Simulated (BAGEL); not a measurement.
# C2H2F2O (SMILES O=CC(F)F) at RI-MP2/def2-SVP (density fitting with qzvpp-jkfit)

Aim: the energy change on altering one bond length of C2H2F2O at RI-MP2/def2-SVP (density fitting with qzvpp-jkfit), from 2 runs. 

Program for the calculation: BAGEL 1.2.2.

2 further runs of the same task are left out: 2 set aside as unsound or not needed. Runs told in other sessions of the task aren't counted.

**1. The structure to begin with**

C2H2F2O has 7 atoms, charge 0, and is taken as a singlet. As SMILES, `O=CC(F)F`. The shape is that of a GFN2-xTB optimisation. This is one conformer, not always the lowest.

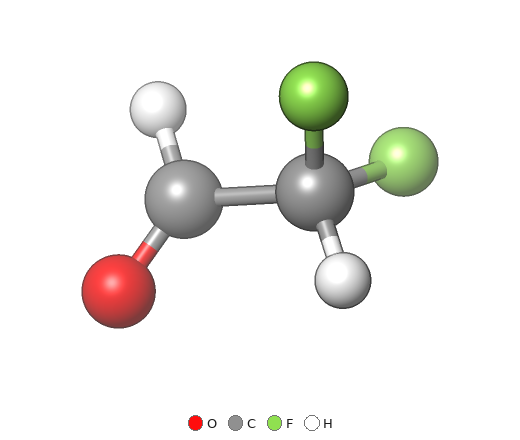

The structure, seen from a chosen angle (oxygen red, carbon grey, fluorine green, hydrogen white).

**2. The energy at RI-MP2/def2-SVP (density fitting with qzvpp-jkfit)**

input.json

```json
{ "bagel" : [

{
  "title" : "molecule",
  "basis" : "svp",
  "df_basis" : "qzvpp-jkfit",
  "angstrom" : true,
  "geometry" : [
    { "atom" : "O", "xyz" : [   -1.298000,    1.002240,    0.935460 ] },
    { "atom" : "C", "xyz" : [   -0.279560,    0.409670,    0.769870 ] },
    { "atom" : "C", "xyz" : [    0.114540,   -0.251320,   -0.562250 ] },
    { "atom" : "F", "xyz" : [    0.316750,   -1.572770,   -0.356070 ] },
    { "atom" : "F", "xyz" : [    1.293430,    0.263870,   -0.979390 ] },
    { "atom" : "H", "xyz" : [    0.487740,    0.270980,    1.549300 ] },
    { "atom" : "H", "xyz" : [   -0.634900,   -0.122670,   -1.356910 ] }
  ]
},
{ "title" : "hf" },
{ "title" : "mp2", "ncore" : 5 }

]}
```

Launch:

```console
$ BAGEL_NUM_THREADS=1 BAGEL input.json > input.out
```

Standard output:

```text
* using 1 threads per process

  ===============================================================
  ===============================================================

  *** Geometry ***

  { "atom" : "O", "xyz" : [     -2.452865,      1.893959,      1.767763 ] },
  { "atom" : "C", "xyz" : [     -0.528292,      0.774164,      1.454843 ] },
  { "atom" : "C", "xyz" : [      0.216449,     -0.474926,     -1.062499 ] },
  { "atom" : "F", "xyz" : [      0.598571,     -2.972105,     -0.672875 ] },
  { "atom" : "F", "xyz" : [      2.444228,      0.498642,     -1.850779 ] },
  { "atom" : "H", "xyz" : [      0.921695,      0.512078,      2.927753 ] },
  { "atom" : "H", "xyz" : [     -1.199787,     -0.231813,     -2.564188 ] },

  Number of auxiliary basis functions:      417

  Since a DF basis is specified, we compute 2- and 3-index integrals:
    o Being stored without compression. Storage requirement is 0.021 GB

  Number of basis functions:       80
  Number of electrons      :       40

    * METHOD: MOLECULE                             0.15

  *** RHF ***

  === Nuclear Repulsion ===
   174.4159773395

      * DIIS with orbital gradients will be used.

  === RHF iteration (svp) ===
      0       -350.08345701          0.02291654           0.05
      1       -350.21459978          0.01765265           0.05
      2       -350.33555057          0.00184530           0.04
      3       -350.33769383          0.00093986           0.05
      4       -350.33818919          0.00023552           0.05
      5       -350.33826612          0.00009604           0.04
      6       -350.33827867          0.00003251           0.05
      7       -350.33827988          0.00000757           0.05
      8       -350.33827992          0.00000325           0.04
      9       -350.33827993          0.00000152           0.05
     10       -350.33827993          0.00000039           0.05
     11       -350.33827993          0.00000013           0.04
     12       -350.33827993          0.00000003           0.05
     13       -350.33827993          0.00000001           0.05
    * SCF iteration converged.

    * Permanent dipole moment:
           (   -0.128318,     0.077219,     0.040370) a.u.

    * METHOD: HF                                   0.81

  *** RHF ***

  === Nuclear Repulsion ===
   174.4159773395

      * DIIS with orbital gradients will be used.

  === RHF iteration (svp) ===
      0       -350.33827993          0.00000001           0.05
    * SCF iteration converged.

    * Permanent dipole moment:
           (   -0.128318,     0.077219,     0.040370) a.u.

  === DF-MP2 calculation ===

    * freezing 5 orbitals
    * 3-index integral transformation done
    * assembly done

      MP2 correlation energy:   -0.8032271120      0.05

      MP2 total energy:       -351.1415070435

    * METHOD: MP2                                  0.16

  ===============================================================
```

Wall time 1.3 s (1 thread of Arm Neoverse V2, shared host); peak memory 0.097 GiB.

**3. The distorted shape, same level**

mp2.json

```json
{ "bagel": [

{
  "title": "molecule",
  "basis": "svp",
  "df_basis": "qzvpp-jkfit",
  "angstrom": true,
  "geometry": [
    { "atom": "O", "xyz": [   -1.357116,    1.101391,    1.135283 ] },
    { "atom": "C", "xyz": [   -0.338676,    0.508821,    0.969693 ] },
    { "atom": "C", "xyz": [    0.114540,   -0.251320,   -0.562250 ] },
    { "atom": "F", "xyz": [    0.316750,   -1.572770,   -0.356070 ] },
    { "atom": "F", "xyz": [    1.293430,    0.263870,   -0.979390 ] },
    { "atom": "H", "xyz": [    0.428624,    0.370131,    1.749123 ] },
    { "atom": "H", "xyz": [   -0.634900,   -0.122670,   -1.356910 ] }
  ]
},
{ "title": "hf" },
{ "title": "mp2", "ncore": 5 }

]}
```

Launch:

```console
$ BAGEL_NUM_THREADS=1 BAGEL mp2.json > mp2.out
```

Standard output:

```text
* using 1 threads per process

  ===============================================================
  ===============================================================

  *** Geometry ***

  { "atom" : "O", "xyz" : [     -2.564578,      2.081327,      2.145374 ] },
  { "atom" : "C", "xyz" : [     -0.640005,      0.961532,      1.832454 ] },
  { "atom" : "C", "xyz" : [      0.216449,     -0.474926,     -1.062499 ] },
  { "atom" : "F", "xyz" : [      0.598571,     -2.972105,     -0.672875 ] },
  { "atom" : "F", "xyz" : [      2.444228,      0.498642,     -1.850779 ] },
  { "atom" : "H", "xyz" : [      0.809982,      0.699446,      3.305363 ] },
  { "atom" : "H", "xyz" : [     -1.199787,     -0.231813,     -2.564188 ] },

  Number of auxiliary basis functions:      417

  Since a DF basis is specified, we compute 2- and 3-index integrals:
    o Being stored without compression. Storage requirement is 0.021 GB

  Number of basis functions:       80
  Number of electrons      :       40

    * METHOD: MOLECULE                             0.15

  *** RHF ***

  === Nuclear Repulsion ===
   168.1956626484

      * DIIS with orbital gradients will be used.

  === RHF iteration (svp) ===
      0       -350.04463419          0.02344138           0.05
      1       -350.17363320          0.01838549           0.05
      2       -350.30967878          0.00199749           0.05
      3       -350.31218256          0.00101664           0.05
      4       -350.31281153          0.00025791           0.04
      5       -350.31291208          0.00010449           0.05
      6       -350.31292822          0.00003591           0.05
      7       -350.31292975          0.00000876           0.05
      8       -350.31292982          0.00000292           0.05
      9       -350.31292983          0.00000170           0.05
     10       -350.31292983          0.00000036           0.05
     11       -350.31292983          0.00000015           0.05
     12       -350.31292983          0.00000004           0.04
     13       -350.31292983          0.00000002           0.05
     14       -350.31292983          0.00000001           0.04
    * SCF iteration converged.

    * Permanent dipole moment:
           (   -0.129537,     0.060766,    -0.009990) a.u.

    * METHOD: HF                                   0.86

  *** RHF ***

  === Nuclear Repulsion ===
   168.1956626484

      * DIIS with orbital gradients will be used.

  === RHF iteration (svp) ===
      0       -350.31292983          0.00000000           0.05
    * SCF iteration converged.

    * Permanent dipole moment:
           (   -0.129537,     0.060766,    -0.009990) a.u.

  === DF-MP2 calculation ===

    * freezing 5 orbitals
    * 3-index integral transformation done
    * assembly done

      MP2 correlation energy:   -0.8087561206      0.04

      MP2 total energy:       -351.1216859500

    * METHOD: MP2                                  0.16

  ===============================================================
```

It took 1.4 s on 1 thread of Arm Neoverse V2, shared host; peak memory 0.095 GiB.

**4. Summary of results**

At RI-MP2/def2-SVP (density fitting with qzvpp-jkfit), 5 core orbitals frozen:

| quantity | value |
| --- | --- |
| first shape: total energy | -351.14151 Eh |
| first shape: correlation energy (5 core orbitals frozen) | -803.2 mEh |
| distorted shape: total energy | -351.12169 Eh |
| distorted shape: correlation energy (5 core orbitals frozen) | -808.8 mEh |
| energy change with the C2–C3 bond stretched from 1.538 to 1.769 Å | 0.539 eV |

What this shows: With the C2–C3 bond stretched from 1.538 to 1.769 Å the energy rises by 0.54 eV (52.0 kJ/mol). The first shape isn't relaxed at this level, so the change isn't measured from a minimum.
